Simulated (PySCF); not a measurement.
C₄H₁₀BS (SMILES CB(C)[CH]CS) (doublet)

Input file:

```
{"job": {"kind": "epr", "basis": "pcH-1"}, "charge": 0, "multiplicity": 2}
C     -1.627851     1.480818    -0.314185
B     -0.600115     0.299846    -0.079154
C     -0.987707    -1.176909    -0.520861
C      0.728814     0.582730     0.593858
C      1.679968    -0.429943     1.050928
S      2.997698    -0.518985    -0.274439
H     -1.806530     1.617702    -1.380649
H     -2.600540     1.255520     0.120254
H     -1.299200     2.435896     0.087744
H     -1.098640    -1.810264     0.360011
H     -1.925318    -1.226385    -1.068357
H     -0.225359    -1.650867    -1.139195
H      1.088529     1.598194     0.711735
H      1.262884    -1.428767     1.151241
H      2.241447    -0.153514     1.943006
H      2.164321    -0.866129    -1.253347
```

Run with:

```sh
OMP_NUM_THREADS=1 python probes_run.py task.json out
```

Geometry: GFN2-xTB.

Computed with UKS B3LYP, pcH-1 on B C H S, non-relativistic, mean-field spin-orbit, GIAO in PySCF 2.14.0, density-fitted response routines.

Q: What will maps of the electron density, electron localisation function and spin density show?

A: C–C (1.46 Å): the density is about 1.8 e/Å³ at the midpoint; the ELF peaks at about 0.95 between the atoms: a covalent bond.
C–B (1.52 Å): the density is about 1.5 e/Å³ at the midpoint; the ELF peaks at about 0.95 between the atoms: a covalent bond.
C–H (1.09 Å): ρ is about 1.9 e/Å³ halfway; the ELF climbs to about 1 towards the hydrogen, as it does in any bond to H: an ordinary covalent bond to hydrogen.
C–B (1.58 Å): the density is about 1.4 e/Å³ at the midpoint; the ELF peaks at about 1 between the atoms (a shared electron pair).
The unpaired spin (1 electron) lies mostly on C4 (about 0.5), B2 (about 0.2) and S6 (about 0.2), in electrons by Hirshfeld's partition.

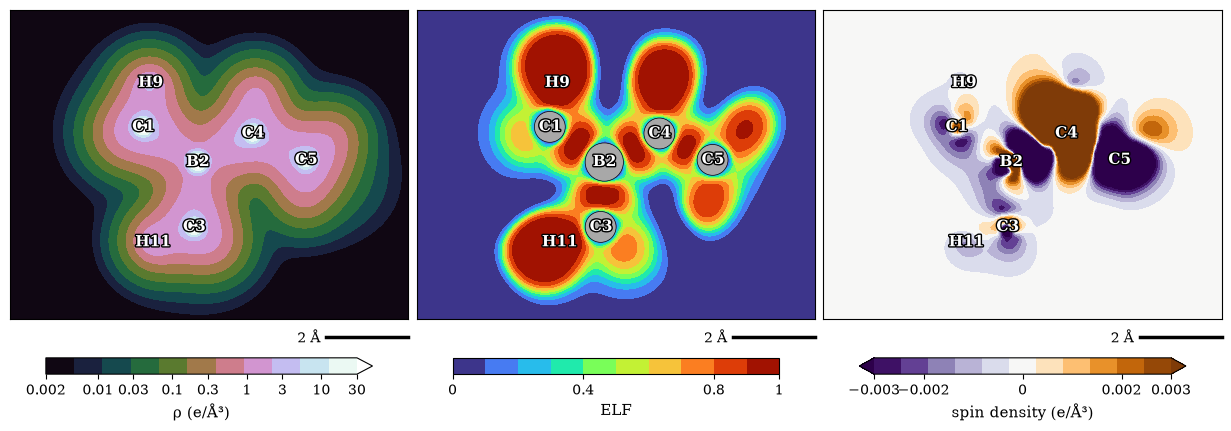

Computed electron density, electron localisation function and spin density on the plane of atoms B2, C1 and H9, in this order. Grey discs cover the atomic cores in the ELF map. 

Run time: the PySCF run behind this (16 atoms in its input) took 72 s (wall time) on one thread of Arm Neoverse V1, with a peak memory of 0.94 GiB. The host was shared, so the time is rough.
